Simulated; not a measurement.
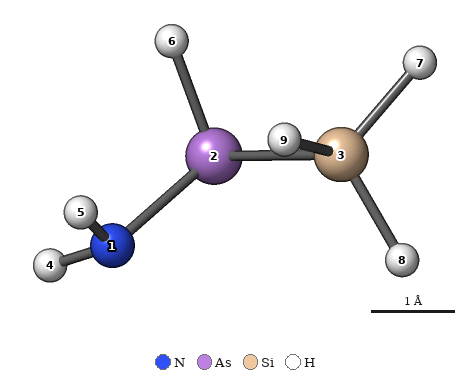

Figure 1. The structure as given in the input (ball-and-stick view, seen at a tilt; atoms are numbered from 1 in the order of the input). Bond lengths as drawn: As–H 1.54 Å, As–N 1.86 Å, As–Si 2.37 Å, H–N 1.01 Å and H–Si 1.48 to 1.49 Å.

# SiAsNH$_{6}$: geometry relaxation

SiAsNH$_{6}$, SMILES N[AsH][SiH3], computed with PBE0/def2-SVP, RKS.

The geometry comes from this level: PBE0-D4/def2-TZVP. Figures and captions count atoms from 1; the log counts them from 0 in places.

Input
```yaml
crystal:
  periodic: [false, false, false]
  atoms:
    - {symbol: N, position_ang: [-1.101100, 0.719000, -1.145600]}
    - {symbol: As, position_ang: [0.735100, 0.438100, -0.988900]}
    - {symbol: Si, position_ang: [0.557300, -1.064700, 0.828600]}
    - {symbol: H, position_ang: [-1.303700, 1.291400, -1.954300]}
    - {symbol: H, position_ang: [-1.525300, 1.144300, -0.332300]}
    - {symbol: H, position_ang: [1.144100, 1.592600, -0.059800]}
    - {symbol: H, position_ang: [1.889500, -1.194000, 1.477900]}
    - {symbol: H, position_ang: [0.123900, -2.393300, 0.326700]}
    - {symbol: H, position_ang: [-0.431200, -0.579700, 1.830600]}
basis:
  gaussian: {orbitals: def2-SVP}
relax: {}
hamiltonian: {xc: {name: PBE0}}
```

Machine: 1 thread of AMD EPYC (Zen 5), 64 GiB of memory available, shared host.

Command:
```bash
dft run molecule.yaml --threads 1 --pin off --max-ram 3480MiB --events-out events.jsonl --progress --plain --runs-dir runs
```

Log
```
The last accepted step is kept in runs//last_step.txt (removed where the run ends without a failure and the disk answers)
Functional definition: PBE0
  name "PBE0"
  parameter a = 0.25
  parameter kappa = 0.804
  parameter beta = 0.06672455060314922
  exchange = (1 - a)*pbe_x(kappa = kappa, mu = beta*pi^2/3) + a*exact_x
  correlation = pbe_c(beta = beta)
990 factors; integrals over basis functions are off by at most 3.3e-4 eV
mean field evaluation 1: about -70278.4004 eV, gradient 4.7e1 eV
mean field evaluation 2: about -70270.0784 eV, gradient 7.3e1 eV
mean field evaluation 4: about -70282.7789 eV, gradient 1.6e0 eV
mean field evaluation 8: about -70282.7957 eV, gradient 1.2e-1 eV
mean field evaluation 16: about -70282.7957 eV, gradient 1.4e-5 eV
mean field -70282.79571691 eV, -2582.8451032065 hartree, gradient 1.4e-5 eV, S^2 0.000000; 0 other end points of the search recorded, 0 dependent functions left out
the calculation of the forces begins
reference -70282.79574256 eV, -2582.8451041491 hartree; 30, 30 occupied and 64, 64 virtual orbitals, 990 factors
relax step   1: F+E_penalty+E_count = -70282.79571691 eV  Δ(F+E_penalty+E_count) = +0.000e0 eV  max|allowed force component| = 3.062e-1 eV/Å  Δτ_max = 0.0000 Å  (26 SCF iters, accepted)
these checks for a lower state are left out or cut short: starts, cluster_reference, orbital_swaps, neighbouring_geometries, increment
990 factors; integrals over basis functions are off by at most 3.4e-4 eV
mean field -70282.79972045 eV, -2582.8452503338 hartree, gradient 5.6e-5 eV, S^2 0.000000; 0 other end points of the search recorded, 0 dependent functions left out
the calculation of the forces begins
reference -70282.79974620 eV, -2582.8452512803 hartree; 30, 30 occupied and 64, 64 virtual orbitals, 990 factors
relax step   2: F+E_penalty+E_count = -70282.79972045 eV  Δ(F+E_penalty+E_count) = -4.004e-3 eV  max|allowed force component| = 7.842e-2 eV/Å  Δτ_max = 0.0387 Å  (25 SCF iters, accepted)
these checks for a lower state are left out or cut short: starts, cluster_reference, orbital_swaps, neighbouring_geometries, increment
990 factors; integrals over basis functions are off by at most 3.4e-4 eV
mean field -70282.80040769 eV, -2582.8452755896 hartree, gradient 2.5e-5 eV, S^2 0.000000; 0 other end points of the search recorded, 0 dependent functions left out
the calculation of the forces begins
reference -70282.80043346 eV, -2582.8452765366 hartree; 30, 30 occupied and 64, 64 virtual orbitals, 990 factors
relax step   3: F+E_penalty+E_count = -70282.80040769 eV  Δ(F+E_penalty+E_count) = -6.872e-4 eV  max|allowed force component| = 3.068e-2 eV/Å  Δτ_max = 0.0152 Å  (23 SCF iters, accepted)
these checks for a lower state are left out or cut short: starts, cluster_reference, orbital_swaps, neighbouring_geometries, increment
990 factors; integrals over basis functions are off by at most 3.4e-4 eV
mean field -70282.80055819 eV, -2582.8452811201 hartree, gradient 6.1e-5 eV, S^2 0.000000; 0 other end points of the search recorded, 0 dependent functions left out
the calculation of the forces begins
reference -70282.80058395 eV, -2582.8452820669 hartree; 30, 30 occupied and 64, 64 virtual orbitals, 990 factors
relax step   4: F+E_penalty+E_count = -70282.80055819 eV  Δ(F+E_penalty+E_count) = -1.505e-4 eV  max|allowed force component| = 1.707e-2 eV/Å  Δτ_max = 0.0038 Å  (19 SCF iters, accepted)
these checks for a lower state are left out or cut short: starts, cluster_reference, orbital_swaps, neighbouring_geometries, increment
990 factors; integrals over basis functions are off by at most 3.4e-4 eV
mean field evaluation 32: about -70282.7938 eV, gradient 4.0e-1 eV
mean field -70282.80062621 eV, -2582.8452836200 hartree, gradient 2.1e-5 eV, S^2 0.000000; 0 other end points of the search recorded, 0 dependent functions left out
the calculation of the forces begins
reference -70282.80065197 eV, -2582.8452845667 hartree; 30, 30 occupied and 64, 64 virtual orbitals, 990 factors
relax step   5: F+E_penalty+E_count = -70282.80062621 eV  Δ(F+E_penalty+E_count) = -6.803e-5 eV  max|allowed force component| = 1.025e-2 eV/Å  Δτ_max = 0.0113 Å  (21 SCF iters, accepted)
these checks for a lower state are left out or cut short: starts, cluster_reference, orbital_swaps, neighbouring_geometries, increment
990 factors; integrals over basis functions are off by at most 3.4e-4 eV
mean field -70282.80063884 eV, -2582.8452840840 hartree, gradient 5.3e-5 eV, S^2 0.000000; 0 other end points of the search recorded, 0 dependent functions left out
the calculation of the forces begins
reference -70282.80066460 eV, -2582.8452850307 hartree; 30, 30 occupied and 64, 64 virtual orbitals, 990 factors
relax step   6: F+E_penalty+E_count = -70282.80063884 eV  Δ(F+E_penalty+E_count) = -1.263e-5 eV  max|allowed force component| = 2.074e-3 eV/Å  Δτ_max = 0.0027 Å  (18 SCF iters, accepted)
```

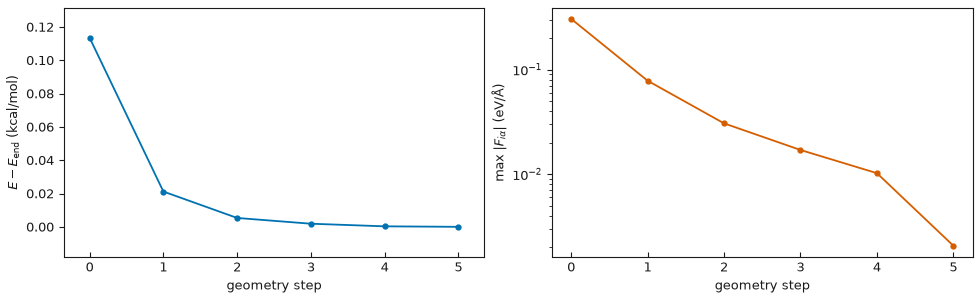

Figure 2. Progress of the relaxation, step by step (the first geometry is step 0 here and step 1 in the log).

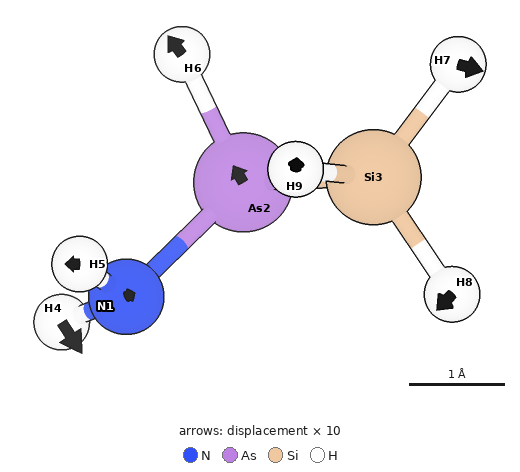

Figure 3. The starting structure with the displacements as black arrows, magnified 10 times (ball-and-stick view, seen at a tilt). The two geometries are laid on each other by the best rigid fit. The largest move after the best rigid fit is that of H4, 0.041 Å. By element the largest moves are H 0.041 Å, As 0.021 Å, N 0.012 Å, Si 0.004 Å. Among the contacts that change: Si3–H7 1.488 → 1.496 Å, Si3–H8 1.485 → 1.493 Å, N1–H4 1.011 → 1.017 Å, As2–Si3 2.365 → 2.370 Å. The energy falls by 0.11 kcal/mol in 5 geometry steps. Largest force component: 0.31 eV/Å at the start, 0.0021 eV/Å at the end. (Atoms are counted from 1 in the order of the input.)

```
990 factors; integrals over basis functions are off by at most 3.4e-4 eV
mean field -70282.80063884 eV, -2582.8452840840 hartree, gradient 5.3e-5 eV, S^2 0.000000; 1 other end points of the search recorded, 0 dependent functions left out
the calculation of the forces begins
reference -70282.80066460 eV, -2582.8452850307 hartree; 30, 30 occupied and 64, 64 virtual orbitals, 990 factors
Total energy: -70282.80066460 eV, -2582.8452850307 hartree
Atom 0 at    -1.095088     0.712125    -1.138331 Å, force    -0.001295     0.000988     0.001543 eV/Å
Atom 1 at     0.742794     0.456856    -0.982288 Å, force     0.001097     0.001528    -0.001808 eV/Å
Atom 2 at     0.559917    -1.061992     0.828094 Å, force    -0.000322    -0.001285     0.002074 eV/Å
Atom 3 at    -1.315198     1.255649    -1.969671 Å, force     0.000831    -0.000380    -0.000829 eV/Å
Atom 4 at    -1.532980     1.158333    -0.335711 Å, force    -0.000266    -0.001038    -0.000426 eV/Å
Atom 5 at     1.151724     1.616434    -0.054342 Å, force     0.000117    -0.000278    -0.000277 eV/Å
Atom 6 at     1.896120    -1.221412     1.481656 Å, force    -0.000301    -0.000075    -0.000479 eV/Å
Atom 7 at     0.106896    -2.386448     0.309103 Å, force    -0.000119     0.001157     0.000015 eV/Å
Atom 8 at    -0.425584    -0.575846     1.844390 Å, force     0.000257    -0.000617     0.000187 eV/Å
Dipole moment:    -0.104840     0.290158     0.044246 e Å
```

Trajectory as extended XYZ (Å, eV, eV/Å), 6 frames, from step=1 to step=6
```
9
Properties=species:S:1:pos:R:3:forces:R:3 step=1 energy=-70282.79572
N    -1.1011    0.7190   -1.1456    0.2274  -0.3062   0.0068
As    0.7351    0.4381   -0.9889   -0.0423   0.0349  -0.0686
Si    0.5573   -1.0647    0.8286   -0.0141   0.0601  -0.0867
H    -1.3037    1.2914   -1.9543   -0.0743   0.1501  -0.2216
H    -1.5253    1.1443   -0.3323   -0.1413   0.1296   0.2141
H     1.1441    1.5926   -0.0598    0.0482   0.0408   0.0283
H     1.8895   -1.1940    1.4779    0.1309  -0.0197   0.0693
H     0.1239   -2.3933    0.3267   -0.0417  -0.1348  -0.0454
H    -0.4312   -0.5797    1.8306   -0.0927   0.0452   0.1036
9
Properties=species:S:1:pos:R:3:forces:R:3 step=2 energy=-70282.79972
N    -1.0990    0.7160   -1.1348    0.0784  -0.0266  -0.0052
As    0.7402    0.4554   -0.9832   -0.0216  -0.0467  -0.0308
Si    0.5540   -1.0670    0.8248    0.0335   0.0541  -0.0135
H    -1.3173    1.2576   -1.9672   -0.0165   0.0237  -0.0101
H    -1.5268    1.1675   -0.3310   -0.0414   0.0268   0.0247
H     1.1639    1.6117   -0.0577   -0.0266  -0.0050   0.0094
H     1.8905   -1.2021    1.4782    0.0324  -0.0182   0.0310
H     0.1200   -2.4009    0.3193   -0.0134  -0.0173  -0.0308
H    -0.4369   -0.5846    1.8345   -0.0247   0.0091   0.0254
9
Properties=species:S:1:pos:R:3:forces:R:3 step=3 energy=-70282.80041
N    -1.0999    0.7170   -1.1386    0.0217   0.0064   0.0085
As    0.7381    0.4506   -0.9877   -0.0086   0.0076   0.0105
Si    0.5603   -1.0632    0.8285   -0.0095  -0.0092  -0.0062
H    -1.3180    1.2641   -1.9690    0.0051  -0.0114   0.0307
H    -1.5307    1.1645   -0.3323   -0.0004  -0.0038  -0.0256
H     1.1572    1.6056   -0.0581   -0.0039   0.0078  -0.0108
H     1.8946   -1.2112    1.4897   -0.0052   0.0035  -0.0115
H     0.1197   -2.3925    0.3106   -0.0017   0.0004   0.0091
H    -0.4328   -0.5812    1.8397    0.0025  -0.0012  -0.0047
9
Properties=species:S:1:pos:R:3:forces:R:3 step=4 energy=-70282.80056
N    -1.0981    0.7161   -1.1370    0.0171  -0.0035  -0.0002
As    0.7396    0.4516   -0.9866   -0.0087   0.0017   0.0044
Si    0.5588   -1.0638    0.8274    0.0008   0.0012   0.0000
H    -1.3164    1.2627   -1.9669   -0.0037  -0.0011   0.0091
H    -1.5300    1.1632   -0.3315   -0.0036   0.0014  -0.0081
H     1.1569    1.6091   -0.0596   -0.0007   0.0004  -0.0024
H     1.8939   -1.2099    1.4865   -0.0013  -0.0022  -0.0016
H     0.1181   -2.3941    0.3126   -0.0013   0.0013  -0.0003
H    -0.4342   -0.5813    1.8382    0.0014   0.0006  -0.0007
9
Properties=species:S:1:pos:R:3:forces:R:3 step=5 energy=-70282.80063
N    -1.0951    0.7124   -1.1383    0.0005  -0.0025   0.0102
As    0.7428    0.4561   -0.9835   -0.0014   0.0018  -0.0004
Si    0.5592   -1.0619    0.8276    0.0060  -0.0042   0.0017
H    -1.3161    1.2576   -1.9680    0.0014   0.0034  -0.0099
H    -1.5321    1.1573   -0.3344   -0.0008  -0.0014   0.0005
H     1.1532    1.6154   -0.0557   -0.0006  -0.0008  -0.0010
H     1.8948   -1.2197    1.4830   -0.0001   0.0011  -0.0013
H     0.1092   -2.3878    0.3094   -0.0029   0.0037   0.0007
H    -0.4273   -0.5756    1.8428   -0.0021  -0.0012  -0.0005
9
Properties=species:S:1:pos:R:3:forces:R:3 step=6 energy=-70282.80064
N    -1.0951    0.7121   -1.1383   -0.0013   0.0010   0.0015
As    0.7428    0.4569   -0.9823    0.0011   0.0015  -0.0018
Si    0.5599   -1.0620    0.8281   -0.0003  -0.0013   0.0021
H    -1.3152    1.2556   -1.9697    0.0008  -0.0004  -0.0008
H    -1.5330    1.1583   -0.3357   -0.0003  -0.0010  -0.0004
H     1.1517    1.6164   -0.0543    0.0001  -0.0003  -0.0003
H     1.8961   -1.2214    1.4817   -0.0003  -0.0001  -0.0005
H     0.1069   -2.3864    0.3091   -0.0001   0.0012   0.0000
H    -0.4256   -0.5758    1.8444    0.0003  -0.0006   0.0002
```

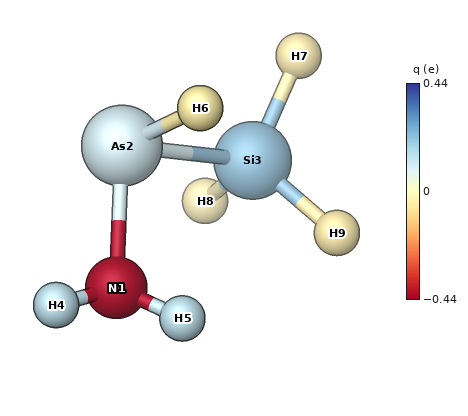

Figure 4. Mulliken charges, as the colour of each atom (ball-and-stick view, seen at a tilt; atoms are numbered from 1 in the order of the input). By element: N −0.42, As +0.11, Si +0.24 and H −0.06 to +0.14 e.

Results in brief

```tsv
quantity	value
outcome	converged
total energy	−2582.845285 hartree
basis functions	94
largest force	0.003 eV/Å
SCF solution under orbital rotations	stable
dipole moment	1.50 D
wall time	9.6 s
peak memory	0.22 GiB
```
